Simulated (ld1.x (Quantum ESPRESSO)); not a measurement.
# Holmium: generating and testing an ultrasoft potential

Do these settings give a usable potential? It is generated, then checked for transferability, scattering, ghosts and hardness.

The numbers are computed with ld1.x (Quantum ESPRESSO) 7.5 (PBEsol, scalar-relativistic, spin-unpolarised reference atom).

**1. Settings**

The settings as typed:

- element: holmium (Ho, Z = 67)
- type: ultrasoft
- frozen core: [Kr] 4d10
- valence charge: 21
- reference configuration: 4f11 5s2 5p6 5d0 6s2 6p0
- partial waves: 5s (bound): rcut 2.20, rcutus 2.35 bohr; 6s (bound): rcut 2.20, rcutus 2.35 bohr; 5p (bound): rcut 2.00, rcutus 2.45 bohr; 6p (bound, empty): rcut 2.00, rcutus 2.45 bohr; 5d (bound, empty): rcut 2.05, rcutus 2.75 bohr; 5d channel at 1.4 Ry: rcut 2.05, rcutus 2.75 bohr; 4f (bound): rcut 0.90, rcutus 1.15 bohr; 4f channel at 2.5 Ry: rcut 0.90, rcutus 1.15 bohr
- local potential: all-electron potential smoothed inside 1.00 bohr (lloc = -1)
- core correction: a·sin(br)/r model core inside 1.05 bohr
- augmentation charge: PSQ, inside the norm-conserving radii

An earlier all-electron run gives the scale for the radii.

All-electron outer shells of the reference configuration (PBEsol, scalar-relativistic, ld1.x):

```json
{"shell": "4p", "level (eV)": "-302.67", "outermost node (bohr)": "0.27", "outermost maximum (bohr)": "0.51"}
{"shell": "4d", "level (eV)": "-159.03", "outermost node (bohr)": "0.25", "outermost maximum (bohr)": "0.53"}
{"shell": "5s", "level (eV)": "-50.42", "outermost node (bohr)": "0.61", "outermost maximum (bohr)": "1.13"}
{"shell": "5p", "level (eV)": "-25.90", "outermost node (bohr)": "0.66", "outermost maximum (bohr)": "1.29"}
{"shell": "6s", "level (eV)": "-3.81", "outermost node (bohr)": "1.54", "outermost maximum (bohr)": "3.43"}
{"shell": "4f", "level (eV)": "-3.19", "outermost node (bohr)": "–", "outermost maximum (bohr)": "0.53"}
{"shell": "6p", "level (eV)": "-1.13", "outermost node (bohr)": "1.90", "outermost maximum (bohr)": "4.75"}
{"shell": "5d", "level (eV)": "-1.06", "outermost node (bohr)": "0.75", "outermost maximum (bohr)": "2.11"}
```

**2. Generating the potential**

Contents of Ho.in:

```
 &input
   title='Ho', zed=67., rel=1, dft='PBESOL', iswitch=3,
   config='[Xe] 4f11 5d0 6s2 6p0',
   nld=4, rlderiv=3.00, eminld=-6.0, emaxld=5.0, deld=0.02
 /
 &inputp
   pseudotype=3, tm=.true., lloc=-1, rcloc=1.00,
   nlcc=.true., rcore=1.05,
   which_augfun='PSQ', rmatch_augfun_nc=.true.,
   file_pseudopw='Ho.UPF', file_wfcaegen='ae.wfc', file_wfcncgen='nc.wfc', file_beta='beta', file_chi='chi', file_wfcusgen='us.wfc'
 /
8
5S  1  0   2.00   0.00  2.20  2.35  0.0
6S  2  0   2.00   0.00  2.20  2.35  0.0
5P  2  1   6.00   0.00  2.00  2.45  0.0
6P  3  1   0.00   0.00  2.00  2.45  0.0
5D  3  2   0.00   0.00  2.05  2.75  0.0
5D  3  2   0.00   1.40  2.05  2.75  0.0
4F  4  3  11.00   0.00  0.90  1.15  0.0
4F  4  3   0.00   2.50  0.90  1.15  0.0
 &test
   configts(1)='4f11 5s2 5p6 5d0 6s2 6p0'
 /
```

The run is started by

```bash
ld1.x < Ho.in > Ho.out
```

Output in Ho.out (without the banner and most projector matrices):

```text
     Program LD1 v.7.5
     --------------------------- All-electron run ----------------------------

     Ho
     scalar relativistic calculation

     atomic number is 67.00
     dft =PBESOL   lsd =0 sic =0 latt =0  beta=0.20 tr2=1.0E-14
     Exchange-correlation= PBESOL
                           (   1   4  10   8   0   0   0)
     mesh =1265 r(mesh) =  99.01857 a.u. xmin = -7.00 dx = 0.01250
     1 Ry =  13.60569312 eV, c = 137.03599908

     n l     nl                  e(Ry)          e(Ha)          e(eV)
     1 0     1S 1( 2.00)     -4077.6071     -2038.8036    -55478.6712
     2 0     2S 1( 2.00)      -682.0641      -341.0320     -9279.9548
     2 1     2P 1( 6.00)      -604.2869      -302.1434     -8221.7421
     3 0     3S 1( 2.00)      -152.3181       -76.1590     -2072.3932
     3 1     3P 1( 6.00)      -128.5556       -64.2778     -1749.0882
     4 0     4S 1( 2.00)       -30.0656       -15.0328      -409.0635
     4 1     4P 1( 6.00)       -22.2458       -11.1229      -302.6697
     3 2     3D 1(10.00)       -98.4044       -49.2022     -1338.8605
     5 0     5S 1( 2.00)        -3.7056        -1.8528       -50.4178
     5 1     5P 1( 6.00)        -1.9033        -0.9517       -25.8962
     4 2     4D 1(10.00)       -11.6885        -5.8443      -159.0303
     4 3     4F 1(11.00)        -0.2342        -0.1171        -3.1868
     5 2     5D 1( 0.00)        -0.0778        -0.0389        -1.0587
     6 0     6S 1( 2.00)        -0.2797        -0.1399        -3.8059
     6 1     6P 1( 0.00)        -0.0828        -0.0414        -1.1269

     final scf error:  9.6E-15 reached in  30 iterations

     Etot =  -25224.498643 Ry,  -12612.249321 Ha, -343196.787715 eV

     Ekin =   27281.050654 Ry,   13640.525327 Ha,  371177.603276 eV
     Encl =  -61828.697018 Ry,  -30914.348509 Ha, -841222.277822 eV
     Eh   =    9855.420429 Ry,    4927.710215 Ha,  134089.825957 eV
     Exc  =    -532.272708 Ry,    -266.136354 Ha,   -7241.939126 eV

     normalization and overlap integrals

     s(1S/1S) =  1.000000  <r> =   0.0207  <r2> =    0.0006  r(max) =   0.0132
     s(2S/2S) =  1.000000  <r> =   0.0881  <r2> =    0.0092  r(max) =   0.0749
     s(2P/2P) =  1.000000  <r> =   0.0781  <r2> =    0.0074  r(max) =   0.0605
     s(3S/3S) =  1.000000  <r> =   0.2299  <r2> =    0.0604  r(max) =   0.2113
     s(3P/3P) =  1.000000  <r> =   0.2289  <r2> =    0.0607  r(max) =   0.2086
     s(4S/4S) =  1.000000  <r> =   0.5189  <r2> =    0.3040  r(max) =   0.4821
     s(4P/4P) =  1.000000  <r> =   0.5503  <r2> =    0.3446  r(max) =   0.5068
     s(3D/3D) =  1.000000  <r> =   0.2079  <r2> =    0.0507  r(max) =   0.1687
     s(5S/5S) =  1.000000  <r> =   1.2765  <r2> =    1.8369  r(max) =   1.1278
     s(5P/5P) =  1.000000  <r> =   1.5214  <r2> =    2.6431  r(max) =   1.2941
     s(4D/4D) =  1.000000  <r> =   0.5966  <r2> =    0.4134  r(max) =   0.5261
     s(4F/4F) =  1.000001  <r> =   0.8560  <r2> =    1.0308  r(max) =   0.5261
     s(5D/5D) =  1.000000  <r> =   3.5465  <r2> =   16.4025  r(max) =   2.1071
     s(6S/6S) =  1.000000  <r> =   4.0473  <r2> =   18.6789  r(max) =   3.4308
     s(6P/6P) =  1.000000  <r> =   5.8534  <r2> =   39.7455  r(max) =   4.7484

     ------------------------ End of All-electron run ------------------------

     --------------------- Generating US pseudopotential ---------------------

      Generating local potential from pseudized AE potential:
      Matching radius rcloc =   1.0000

      Local pseudo, rcloc= 0.995 Estimated cut-off energy=    25.08 Ry

      Computing core charge for nlcc:

       r > 1.06 : true rho core
       r < 1.06 : rho core = a sin(br)/r    a=   8.28  b=   2.62

      Integrated core pseudo-charge :   4.02
      Wfc-us  5S rcutus= 2.329  Estimated cut-off energy=    10.47 Ry
      Wfc-us  6S rcutus= 2.329  Estimated cut-off energy=    21.32 Ry
      Wfc-us  5P rcutus= 2.448  Estimated cut-off energy=    14.24 Ry
      Wfc-us  6P rcutus= 2.448  Estimated cut-off energy=    26.35 Ry
      Wfc-us  5D rcutus= 2.774  Estimated cut-off energy=    14.61 Ry
      Wfc-us  5D rcutus= 2.774  Estimated cut-off energy=    25.76 Ry
      Wfc-us  4F rcutus= 1.156  Estimated cut-off energy=   118.19 Ry
      Wfc-us  4F rcutus= 1.156  Estimated cut-off energy=   185.59 Ry

     Q pseudized with Bessel functions
     Expected ecutrho=     699.8335 due to l1=  3   l2=  3

     ------------------- End of pseudopotential generation -------------------

     [... the all-electron block is printed once more ...]


     Computing logarithmic derivative in   3.00891
     Computing logarithmic derivative in   3.00891
     Computing the partial wave expansion
     R is outside the sphere for l=    0 j= 0.00
     R is outside the sphere for l=    0 j= 0.00
     R is outside the sphere for l=    1 j= 0.00
     R is outside the sphere for l=    1 j= 0.00
     R is outside the sphere for l=    2 j= 0.00
     R is outside the sphere for l=    2 j= 0.00
     R is outside the sphere for l=    3 j= 0.00
     R is outside the sphere for l=    3 j= 0.00

     ---------------------- Testing the pseudopotential ----------------------

     Ho
     scalar relativistic calculation

     atomic number is 67.00   valence charge is 21.00
     dft =PBESOL   lsd =0 sic =0 latt =0  beta=0.20 tr2=1.0E-14
     mesh =1265 r(mesh) =  99.01857 xmin = -7.00 dx = 0.01250

     n l     nl             e AE (Ry)        e PS (Ry)    De AE-PS (Ry)
     4 3     4F   1(11.00)       -0.23422       -0.23418       -0.00004
     1 0     5S   1( 2.00)       -3.70564       -3.70562       -0.00002
     2 1     5P   1( 6.00)       -1.90334       -1.90333       -0.00000
     3 2     5D   1( 0.00)       -0.07781       -0.07781        0.00000
     2 0     6S   1( 2.00)       -0.27972       -0.27972       -0.00000
     3 1     6P   1( 0.00)       -0.08283       -0.08284        0.00001

     eps = 7.8E-15  iter = 11

     Etot =  -25224.498643 Ry,  -12612.249321 Ha, -343196.787715 eV
     Etotps =  -349.014226 Ry,    -174.507113 Ha,   -4748.580451 eV

     Ekin =     119.643786 Ry,      59.821893 Ha,    1627.836631 eV
     Encl =    -959.118112 Ry,    -479.559056 Ha,  -13049.466697 eV
     Ehrt =     328.912658 Ry,     164.456329 Ha,    4475.084688 eV
     Ecxc =     -44.304006 Ry,     -22.152003 Ha,    -602.786708 eV
     (Ecc =      -5.942537 Ry,      -2.971269 Ha,     -80.852336 eV)
     Epseu=     205.851448 Ry,     102.925724 Ha,    2800.751637 eV

     ---------------------- End of pseudopotential test ----------------------
```

Run time: 3 s. Hardware: 1 thread of Neoverse-V1, shared host. This counts the later configuration tests of the new file too.

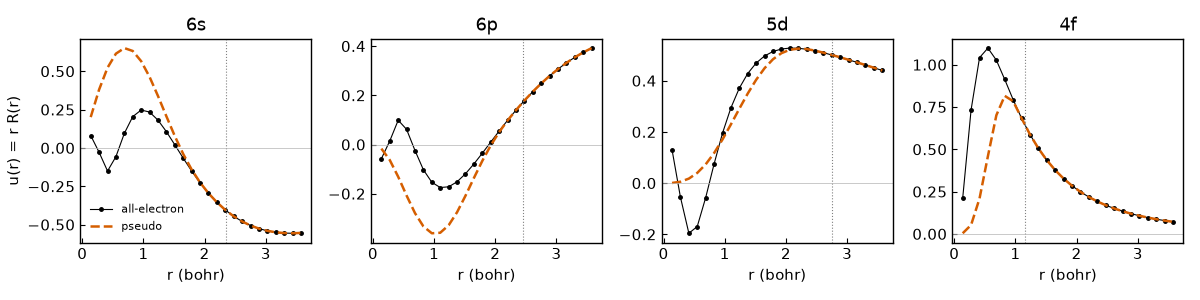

All-electron and pseudo partial waves (6s, 6p, 5d, 4f), with the matching radii dotted. The curves join 26 sampled radii, too few to resolve the innermost nodes.

**3. Testing the new file in other configurations**

Contents of Ho.test.in:

```
 &input
   title='Ho', zed=67., rel=1, dft='PBESOL', iswitch=2,
   config='[Xe] 4f11 5d0 6s2 6p0'
 /
 &test
   file_pseudo='Ho.UPF', nconf=8,
   configts(1)='4f11 5s2 5p6 5d0 6s2 6p0',
   configts(2)='4f11 5s2 5p6 5d0 6s1 6p0',
   configts(3)='4f11 5s2 5p6 5d0 6s0 6p0',
   configts(4)='4f10 5s2 5p6 5d0 6s0 6p0',
   configts(5)='4f11 5s1 5p6 5d0 6s2 6p0',
   configts(6)='4f12 5s2 5p6 5d0 6s0 6p0',
   configts(7)='4f10 5s2 5p6 5d1 6s1 6p0',
   configts(8)='4f11 5s2 5p6 5d0 6s0 6p2'
 /
```

The run is started by

```bash
ld1.x < Ho.test.in > Ho.test.out
```

Ho.test.out, the pseudopotential blocks, each with the warnings that came before it:

```text
     ---------------------- Testing the pseudopotential ----------------------

     Ho
     scalar relativistic calculation

     atomic number is 67.00   valence charge is 21.00
     dft =PBESOL   lsd =0 sic =0 latt =0  beta=0.20 tr2=1.0E-14
     mesh =1265 r(mesh) =  99.01857 xmin = -7.00 dx = 0.01250

     n l     nl             e AE (Ry)        e PS (Ry)    De AE-PS (Ry)
     4 3     4F   1(11.00)       -0.23422       -0.23418       -0.00004
     1 0     5S   1( 2.00)       -3.70564       -3.70562       -0.00002
     2 1     5P   1( 6.00)       -1.90334       -1.90333       -0.00000
     3 2     5D   1( 0.00)       -0.07781       -0.07781        0.00000
     2 0     6S   1( 2.00)       -0.27972       -0.27972       -0.00000
     3 1     6P   1( 0.00)       -0.08283       -0.08284        0.00001

     eps = 9.2E-15  iter = 19

     Etot =  -25224.498643 Ry,  -12612.249321 Ha, -343196.787714 eV
     Etotps =  -349.014224 Ry,    -174.507112 Ha,   -4748.580425 eV

     Ekin =     119.643787 Ry,      59.821894 Ha,    1627.836656 eV
     Encl =    -959.118112 Ry,    -479.559056 Ha,  -13049.466694 eV
     Ehrt =     328.912657 Ry,     164.456329 Ha,    4475.084682 eV
     Ecxc =     -44.304006 Ry,     -22.152003 Ha,    -602.786708 eV
     (Ecc =      -5.942537 Ry,      -2.971269 Ha,     -80.852336 eV)
     Epseu=     205.851449 Ry,     102.925724 Ha,    2800.751640 eV

     ---------------------- End of pseudopotential test ----------------------

     ---------------------- Testing the pseudopotential ----------------------

     Ho
     [...]
     n l     nl             e AE (Ry)        e PS (Ry)    De AE-PS (Ry)
     4 3     4F   1(11.00)       -0.71335       -0.72352        0.01017  !
     1 0     5S   1( 2.00)       -4.19017       -4.19212        0.00196
     2 1     5P   1( 6.00)       -2.38671       -2.38604       -0.00068
     3 2     5D   1( 0.00)       -0.49837       -0.49693       -0.00143
     2 0     6S   1( 1.00)       -0.65706       -0.65727        0.00021
     3 1     6P   1( 0.00)       -0.39781       -0.39308       -0.00473

     eps = 4.9E-15  iter = 15

     Etot =  -25224.033918 Ry,  -12612.016959 Ha, -343190.464806 eV
     Etotps =  -348.549292 Ry,    -174.274646 Ha,   -4742.254699 eV
     dEtot_ae =       0.464725 Ry
     dEtot_ps =       0.464932 Ry,   Delta E=      -0.000207 Ry

     [...]
     ---------------------- End of pseudopotential test ----------------------

     ---------------------- Testing the pseudopotential ----------------------

     Ho
     [...]
     n l     nl             e AE (Ry)        e PS (Ry)    De AE-PS (Ry)
     4 3     4F   1(11.00)       -1.27202       -1.31102        0.03901  !
     1 0     5S   1( 2.00)       -4.75600       -4.76706        0.01106  !
     2 1     5P   1( 6.00)       -2.94826       -2.94847        0.00021
     3 2     5D   1( 0.00)       -0.98869       -0.98442       -0.00427
     2 0     6S   1( 0.00)       -1.06666       -1.06932        0.00266
     3 1     6P   1( 0.00)       -0.73905       -0.70923       -0.02983  !

     eps = 5.5E-15  iter = 13

     Etot =  -25223.174249 Ry,  -12611.587125 Ha, -343178.768425 eV
     Etotps =  -347.688129 Ry,    -173.844064 Ha,   -4730.537979 eV
     dEtot_ae =       1.324393 Ry
     dEtot_ps =       1.326095 Ry,   Delta E=      -0.001702 Ry

     [...]
     ---------------------- End of pseudopotential test ----------------------

     BEWARE! Errors in PS-KS equations
     Warning: n=1, l=0 expected 0 nodes, found 1
     Warning: n=2, l=0 expected 1 nodes, found 5
     Warning: n=2, l=1 expected 0 nodes, found 1
     ---------------------- Testing the pseudopotential ----------------------

     Ho
     [...]
     n l     nl             e AE (Ry)        e PS (Ry)    De AE-PS (Ry)
     4 3     4F   1(10.00)       -2.58273       -5.56275        2.98003  !
     1 0     5S   1( 2.00)       -5.89423       -2.30762       -3.58661  !
     2 1     5P   1( 6.00)       -4.00925       -1.20278       -2.80648  !
     3 2     5D   1( 0.00)       -1.82868       -1.82868        0.00000
     2 0     6S   1( 0.00)       -1.70456       -1.70456        0.00000
     3 1     6P   1( 0.00)       -1.27998       -1.27998        0.00000

     eps = 8.9E-15  iter = 37

     Etot =  -25221.263076 Ry,  -12610.631538 Ha, -343152.765586 eV
     Etotps =   -73.401971 Ry,     -36.700986 Ha,    -998.684696 eV
     dEtot_ae =       3.235567 Ry
     dEtot_ps =     275.612253 Ry,   Delta E=    -272.376686 Ry

     [...]
     ---------------------- End of pseudopotential test ----------------------

     ---------------------- Testing the pseudopotential ----------------------

     Ho
     [...]
     n l     nl             e AE (Ry)        e PS (Ry)    De AE-PS (Ry)
     4 3     4F   1(11.00)       -1.15781       -1.21832        0.06051  !
     1 0     5S   1( 1.00)       -4.60934       -4.65549        0.04615  !
     2 1     5P   1( 6.00)       -2.75877       -2.78756        0.02878  !
     3 2     5D   1( 0.00)       -0.71409       -0.72694        0.01285  !
     2 0     6S   1( 2.00)       -0.78001       -0.78566        0.00565  !
     3 1     6P   1( 0.00)       -0.47409       -0.44459       -0.02949  !

     eps = 8.2E-15  iter = 13

     Etot =  -25220.356650 Ry,  -12610.178325 Ha, -343140.433028 eV
     Etotps =  -344.849188 Ry,    -172.424594 Ha,   -4691.912231 eV
     dEtot_ae =       4.141993 Ry
     dEtot_ps =       4.165035 Ry,   Delta E=      -0.023042 Ry

     [...]
     ---------------------- End of pseudopotential test ----------------------

     ---------------------- Testing the pseudopotential ----------------------

     Ho
     [...]
     n l     nl             e AE (Ry)        e PS (Ry)    De AE-PS (Ry)
     4 3     4F   1(12.00)       -0.26634       -0.25828       -0.00805  !
     1 0     5S   1( 2.00)       -3.82892       -3.79107       -0.03785  !
     2 1     5P   1( 6.00)       -2.07357       -2.05453       -0.01904  !
     3 2     5D   1( 0.00)       -0.33514       -0.33646        0.00131
     2 0     6S   1( 0.00)       -0.54230       -0.53471       -0.00759  !
     3 1     6P   1( 0.00)       -0.31873       -0.31873        0.00000

     eps = 2.2E-15  iter = 20

     Etot =  -25223.909842 Ry,  -12611.954921 Ha, -343188.776670 eV
     Etotps =  -348.425435 Ry,    -174.212717 Ha,   -4740.569539 eV
     dEtot_ae =       0.588801 Ry
     dEtot_ps =       0.588789 Ry,   Delta E=       0.000012 Ry

     [...]
     ---------------------- End of pseudopotential test ----------------------
```

3 tests gave no usable energy difference (4f10 5s2 5p6 5d0 6s0 6p0; 4f10 5s2 5p6 5d1 6s1 6p0; 4f11 5s2 5p6 5d0 6s0 6p2); the test run stopped with "negative rho".

The tests as a table, with energies relative to 4f11 5s2 5p6 5d0 6s2 6p0.

```tsv
valence configuration	charge	ΔE all-electron (eV)	error AE − PS (meV)
4f11 5s2 5p6 5d0 6s1 6p0	+1	6.323	-2.8
4f11 5s2 5p6 5d0 6s0 6p0	+2	18.019	-23
4f11 5s1 5p6 5d0 6s2 6p0	+1	56.355	-314
4f12 5s2 5p6 5d0 6s0 6p0	+1	8.011	+0.2
```

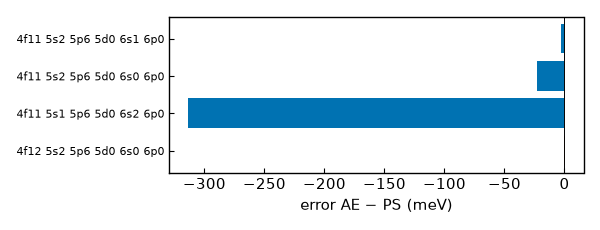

Error of the potential in each test configuration.

**4. Logarithmic derivatives**

Taken from the files of the generation run. The phase is arctan(r·u′/u) with u = r·R, unwrapped, with energies in Ry. A pole is an energy at which the radial function vanishes at the test radius. The pseudo phase is shifted by a multiple of π to meet the all-electron one at the reference energy. Levels narrower than the energy grid can be missing from the poles. Left out: s, p, d, where the overlap operator is not positive , so their phases aren't trusted. The last column is the largest difference on the grid between −1 and +1 Ry.

```tsv
channel	radius (bohr)	reference (Ry)	poles AE	poles PS	window around the reference with phases within 0.05 rad (Ry)	largest difference near zero (rad)
f	3.01	-0.23	-0.21, 3.39	-0.21, 3.39	the whole range	0.000
```

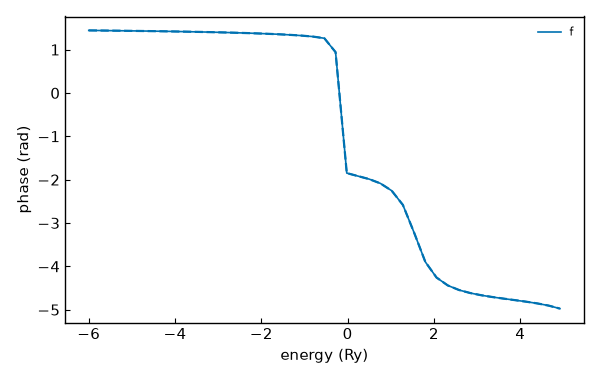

Phases by channel: all-electron solid, pseudo dashed.

**5. Plane-wave convergence, by spherical Bessel functions**

A separate test, outside the generator: the pseudo-atom's Hamiltonian at the reference potential is diagonalised in spherical Bessel functions j_l(qr) that vanish at 20 bohr, with q² up to the cutoff.

No cutoffs are read. The overlap operator is not positive in s, p, d (lowest eigenvalue -0.600), so the test is not defined there. The ghost test is not conclusive.

**6. What came out**

```
                                                quantity                                                      value
                                                 cutoffs                                             not determined
                                            bound ghosts                                             not determined
                            largest test error (AE − PS)  -314 meV, for 4f11 5s1 5p6 5d0 6s2 6p0 (3 tests unsolved)
largest phase difference near zero energy, channels read                                                  0.000 rad
         lowest eigenvalue of the overlap (Bessel basis)                                                 -0.600 (p)
               density cutoff estimated by the generator                                                     700 Ry
```

The overlap operator is not positive definite in s, p, d, so a plane-wave run would break down once the basis is large enough. By total energies transferability is poor: the largest error is 314 meV on 56.4 eV, for 4f11 5s1 5p6 5d0 6s2 6p0. That test lies far up in energy; among those under 40 eV, nearer to bonding, the largest error is 23 meV. The test run broke off, so later configurations gave nothing; the verdict rests on few tests. No cutoffs are read. Ghosts could not be judged. Near zero energy the phases of the channels with partial waves that could be evaluated agree within 0.001 rad. All of this concerns the isolated atom, not yet a solid.
